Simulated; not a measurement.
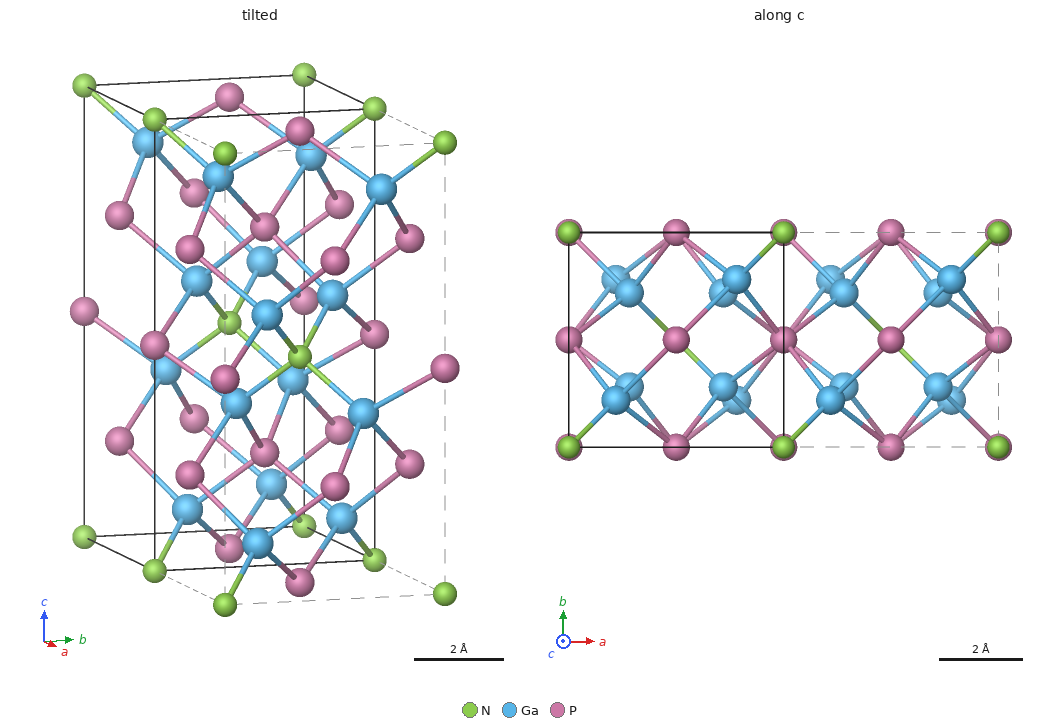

Structure drawing (ball-and-stick), viewed slightly off an axis and along the c axis. The conventional unit cell (solid box) is repeated to 2×1×1 cells.

Ga₄P₃N, space group I-42m (No. 121), a = 5.22 Å, b = 5.22 Å, c = 10.34 Å, α = 90.00°, β = 90.00°, γ = 90.00°.

Calculation details: difference of finished runs, DFT, PBE, plane waves, PAW; a basis cut at 420 eV.

Question: Is it conducting or gapped at this level?

Answer: A semiconductor at this level, with a gap of 0.90 eV.

Provenance: a structure type filled with these elements by a generator (whether the compound takes this form wasn't checked). Earlier steps of the study may have refined or changed the cell and positions. It went into a calculation with the program.
